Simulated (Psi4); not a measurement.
## Run report: SF$_{2}$, property calculation

- system: SF$_{2}$ (sulfur difluoride), SMILES FSF
- method: B3LYP/def2-TZVP, RKS (Psi4 1.11)

The geometry comes from this level: PBE0-D4/def2-TZVP.

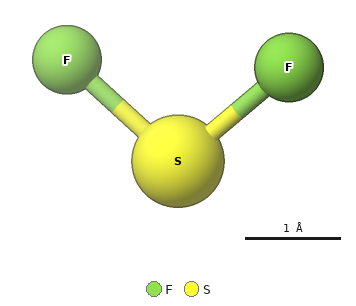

The structure (ball-and-stick view, seen at a tilt). Bond lengths as drawn: F–S 1.59 Å.

The input (calc.py):
```python
import psi4

psi4.set_memory('1600 MB')
psi4.set_num_threads(1)
psi4.core.set_output_file('run.log', False)

m = psi4.geometry("""
0 1
F      0.83174406     2.10978473     0.69050593
S     -1.13759623     0.23910705    -0.59573616
F      0.30583328    -2.34887288    -0.09476977
units bohr
symmetry c1
""")

psi4.set_options({
    'basis': 'def2-TZVP',
    'puream': True,
    'scf_type': 'pk',
    'dft_radial_points': 99,
    'dft_spherical_points': 590,
})

e_tot, wfn = psi4.energy('b3lyp', return_wfn=True)
psi4.oeprop(wfn, 'DIPOLE', 'QUADRUPOLE', 'MULLIKEN_CHARGES', 'LOWDIN_CHARGES')
print(f'total energy {e_tot:.8f} hartree = {e_tot * 27.211386:.5f} eV')
```

Hardware: 1 thread of Intel Xeon @ 2.70GHz, 189 GiB of memory available, shared host.

Command:
```bash
python calc.py
```

Log:
```
=> Loading Basis Set <=

    Name: DEF2-TZVP
    Role: ORBITAL
    Keyword: BASIS

         ---------------------------------------------------------
                                   SCF
                              RKS Reference
                        1 Threads,   1525 MiB Core
         ---------------------------------------------------------

  ==> Geometry <==

    Molecular point group: c1
    Full point group: Cs

    Geometry (in Bohr), charge = 0, multiplicity = 1:

       Center              X                  Y                   Z               Mass
    ------------   -----------------  -----------------  -----------------  -----------------
         F            1.299174766066     2.075317244850     0.000000000000    18.998403162730
         S           -1.045859286469     0.195697558105     0.000000000000    31.972071174400
         F            0.460883027159    -2.404653147599    -0.000000000000    18.998403162730

  Running in c1 symmetry.

  Rotational constants: A =      0.90318  B =      0.30508  C =      0.22805 [cm^-1]
  Rotational constants: A =  27076.60458  B =   9146.00372  C =   6836.68951 [MHz]
  Nuclear repulsion =  113.601141045020285

  Charge       = 0
  Multiplicity = 1
  Electrons    = 34
  Nalpha       = 17
  Nbeta        = 17

  ==> Algorithm <==

  SCF Algorithm Type is PK.
  DIIS enabled.
  MOM disabled.
  Fractional occupation disabled.
  Guess Type is SAD.
  Energy threshold   = 1.00e-06
  Density threshold  = 1.00e-06
  Integral threshold = 1.00e-12

  ==> Primary Basis <==

  Basis Set: DEF2-TZVP
    Blend: DEF2-TZVP
    Number of shells: 35
    Number of basis functions: 99
    Number of Cartesian functions: 114
    Spherical Harmonics?: true
    Max angular momentum: 3

  ==> DFT Potential <==

   => LibXC <=

    Version 7.1.2

   => Composite Functional: B3LYP <=

    B3LYP Hyb-GGA Exchange-Correlation Functional

    Deriv               =              1
    GGA                 =           TRUE
    Meta                =          FALSE

    Exchange Hybrid     =           TRUE
    MP2 Hybrid          =          FALSE

   => Exchange Functionals <=

    0.0800   Slater exchange
    0.7200         Becke 88

   => Exact (HF) Exchange <=

    0.2000               HF

   => Correlation Functionals <=

    0.1900   Vosko, Wilk & Nusair (VWN5_RPA)
    0.8100   Lee, Yang & Parr

   => LibXC Density Thresholds  <==

    XC_HYB_GGA_XC_B3LYP:  1.00E-15

   => Molecular Quadrature <=

    Radial Scheme          =       TREUTLER
    Pruning Scheme         =           NONE
    Nuclear Scheme         =       TREUTLER

    Blocking Scheme        =         OCTREE
    BS radius alpha        =              1
    Pruning alpha          =              1
    Radial Points          =             99
    Spherical Points       =            590
    Total Points           =         167711
    Total Blocks           =           1312
    Max Points             =            256
    Max Functions          =             97
    Weights Tolerance      =       1.00E-15

  ==> Integral Setup <==

  Using in-core PK algorithm.
   Calculation information:
      Number of atoms:                   3
      Number of AO shells:              35
      Number of primitives:             67
      Number of atomic orbitals:       114
      Number of basis functions:        99

      Integral cutoff                 1.00e-12
      Number of threads:                 1

  Performing in-core PK
  Using 24507450 doubles for integral storage.
  We computed 177211 shell quartets total.
  Whereas there are 198765 unique shell quartets.

  ==> DiskJK: Disk-Based J/K Matrices <==

    J tasked:                  Yes
    K tasked:                  Yes
    wK tasked:                  No
    Memory [MiB]:              767
    Schwarz Cutoff:          1E-12

  Cached 100.0% of DFT collocation blocks in 0.368 [GiB].

  Minimum eigenvalue in the overlap matrix is 4.8275536300E-03.
  Reciprocal condition number of the overlap matrix is 1.1412703565E-03.
    Using symmetric orthogonalization.

  ==> Pre-Iterations <==

  SCF Guess: Superposition of Atomic Densities via on-the-fly atomic UHF (no occupation information).

   -------------------------
    Irrep   Nso     Nmo
   -------------------------
     A         99      99
   -------------------------
    Total      99      99
   -------------------------

  ==> Iterations <==

                        Total Energy        Delta E     RMS |[F,P]|

   @RKS iter SAD:  -597.75452374549786   -5.97755e+02   0.00000e+00
   @RKS iter   1:  -597.89320911122729   -1.38685e-01   4.89379e-03 ADIIS/DIIS
   @RKS iter   2:  -597.81221716815492    8.09919e-02   6.92284e-03 ADIIS/DIIS
   @RKS iter   3:  -597.94292587975769   -1.30709e-01   1.18476e-03 ADIIS/DIIS
   @RKS iter   4:  -597.94691266683901   -3.98679e-03   8.15091e-05 DIIS
   @RKS iter   5:  -597.94693801836524   -2.53515e-05   1.98108e-05 DIIS
   @RKS iter   6:  -597.94693950037799   -1.48201e-06   2.45683e-06 DIIS
   @RKS iter   7:  -597.94693952519162   -2.48136e-08   7.66900e-07 DIIS
  Energy and wave function converged.

  ==> Post-Iterations <==

   Electrons on quadrature grid:
      Ntotal   =   33.9999996489 ; deviation = -3.511e-07

    Orbital Energies [Eh]
    ---------------------

    Doubly Occupied:

       1A    -88.995977     2A    -24.732455     3A    -24.732448
       4A     -8.059599     5A     -6.026928     6A     -6.022571
       7A     -6.008179     8A     -1.276588     9A     -1.235786
      10A     -0.744435    11A     -0.577430    12A     -0.533695
      13A     -0.517562    14A     -0.471142    15A     -0.456848
      16A     -0.438702    17A     -0.255546

    Virtual:

      18A     -0.071258    19A     -0.031552    20A      0.240041
      21A      0.246087    22A      0.253632    23A      0.323801
      24A      0.344524    25A      0.345417    26A      0.369202
      27A      0.402062    28A      0.439273    29A      0.530916
      30A      0.582967    31A      0.603965    32A      0.606076
      33A      0.645430    34A      0.707947    35A      0.858011
      36A      0.919075    37A      1.376322    38A      1.387618
      39A      1.388443    40A      1.389095    41A      1.459138
      42A      1.462725    43A      1.475264    44A      1.544126
      45A      1.546500    46A      1.554636    47A      1.705639
      48A      1.711900    49A      1.722665    50A      1.933323
      51A      1.996218    52A      2.006087    53A      2.116288
      54A      2.225375    55A      2.318548    56A      2.482380
      57A      2.506698    58A      2.519509    59A      2.569277
      60A      2.613536    61A      2.616269    62A      3.190169
      63A      3.200725    64A      3.222055    65A      3.281150
      66A      3.627041    67A      3.634421    68A      3.874106
      69A      4.216786    70A      6.777705    71A      6.782823
      72A      6.788737    73A      6.815260    74A      6.816047
      75A      6.816123    76A      6.816957    77A      6.827312
      78A      6.828018    79A      6.846737    80A      6.871616
      81A      6.907556    82A      6.931361    83A      6.954759
      84A      8.196681    85A      8.223778    86A      8.234279
      87A      8.235630    88A      8.424898    89A      8.486470
      90A      8.495592    91A      8.542118    92A      8.618700
      93A      8.685025    94A      8.700965    95A      9.083804
      96A      9.210411    97A     18.666648    98A     56.577365
      99A     56.616559

    Final Occupation by Irrep:
              A
    DOCC [    17 ]
    NA   [    17 ]
    NB   [    17 ]

  @RKS Final Energy:  -597.94693952519162

   => Energetics <=

    Nuclear Repulsion Energy =            113.6011410450202845
    One-Electron Energy =               -1054.0713155054954768
    Two-Electron Energy =                 380.1458013816056223
    DFT Exchange-Correlation Energy =     -37.6225664463221250
    Empirical Dispersion Energy =           0.0000000000000000
    VV10 Nonlocal Energy =                  0.0000000000000000
    Total Energy =                       -597.9469395251916239

Computation Completed

Properties will be evaluated at   0.000000,   0.000000,   0.000000 [a0]

Properties computed using the SCF density matrix

 Multipole Moments:

 ------------------------------------------------------------------------------------
     Multipole            Electronic (a.u.)      Nuclear  (a.u.)        Total (a.u.)
 ------------------------------------------------------------------------------------

 L = 1.  Multiply by 2.5417464519 to convert [e a0] to [Debye]
 Dipole X            :          0.4601057           -0.8932284           -0.4331228
 Dipole Y            :         -0.0860957            0.1671378            0.0810421
 Dipole Z            :         -0.0000000            0.0000000           -0.0000000
 Magnitude           :                                                    0.4406395

 ------------------------------------------------------------------------------------

	total time  =          7 seconds =       0.12 minutes

Properties will be evaluated at   0.000000,   0.000000,   0.000000 [a0]
OEProp: No title given, name of density matrix used for the following properties is 'SCF density'

 Multipole Moments:

 ------------------------------------------------------------------------------------
     Multipole            Electronic (a.u.)      Nuclear  (a.u.)        Total (a.u.)
 ------------------------------------------------------------------------------------

 L = 1.  Multiply by 2.5417464519 to convert [e a0] to [Debye]
 Dipole X            :          0.4601057           -0.8932284           -0.4331228
 Dipole Y            :         -0.0860957            0.1671378            0.0810421
 Dipole Z            :         -0.0000000            0.0000000           -0.0000000
 Magnitude           :                                                    0.4406395

 L = 2.  Multiply by 1.3450342976 to convert [e a0^2] to [Debye ang]
 Quadrupole XX       :        -50.3954339           34.6035605          -15.7918734
 Quadrupole XY       :        -11.2283816           11.0166700           -0.2117116
 Quadrupole XZ       :          0.0000000           -0.0000000            0.0000000
 Quadrupole YY       :       -108.3001169           91.4164464          -16.8836705
 Quadrupole YZ       :         -0.0000000            0.0000000           -0.0000000
 Quadrupole ZZ       :        -17.2765863            0.0000000          -17.2765863
 Traceless XX        :          8.2619451           -7.4031085            0.8588366
 Traceless YY        :        -49.6427379           49.4097774           -0.2329604
 Traceless ZZ        :         41.3807928          -42.0066690           -0.6258762

 ------------------------------------------------------------------------------------
  Mulliken Charges: (a.u.)
   Center  Symbol    Alpha    Beta     Spin     Total
       1     F     4.60564  4.60564  0.00000 -0.21127
       2     S     7.78873  7.78873  0.00000  0.42254
       3     F     4.60564  4.60564  0.00000 -0.21127

   Total alpha = 17.00000, Total beta = 17.00000, Total charge = -0.00000

  Lowdin Charges: (a.u.)
   Center  Symbol    Alpha    Beta     Spin     Total
       1     F     4.57293  4.57293  0.00000 -0.14586
       2     S     7.85414  7.85414  0.00000  0.29173
       3     F     4.57293  4.57293  0.00000 -0.14586

  Total alpha = 17.00000, Total beta = 17.00000, Total charge = -0.00000
```

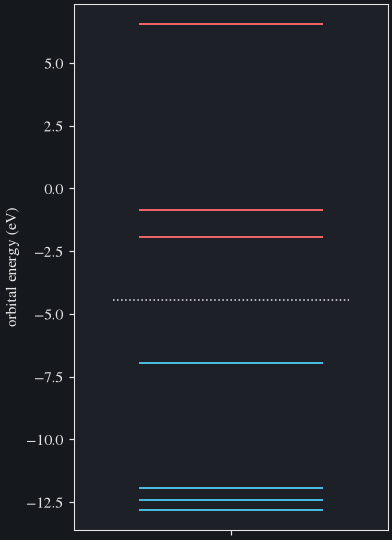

Orbital energies near the frontier; the dotted line parts filled from empty levels, and levels within 0.02 eV of each other stand side by side. Highest filled −6.95 eV, lowest empty −1.94 eV, 5.01 eV apart.

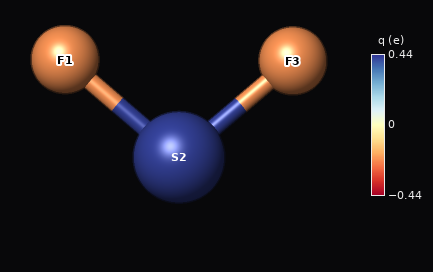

Mulliken charges, as the colour of each atom (ball-and-stick view, seen at a tilt; atoms are numbered from 1 in the order of the input). By element: F −0.21 and S +0.42 e.

Key numbers:

| quantity | value |
| --- | --- |
| outcome | converged |
| total energy | −597.946940 hartree |
| basis functions | 99 |
| HOMO | −6.95 eV |
| LUMO | −1.94 eV |
| dipole moment | 1.12 D |
| wall time | 8.4 s |
| peak memory | 0.78 GiB |
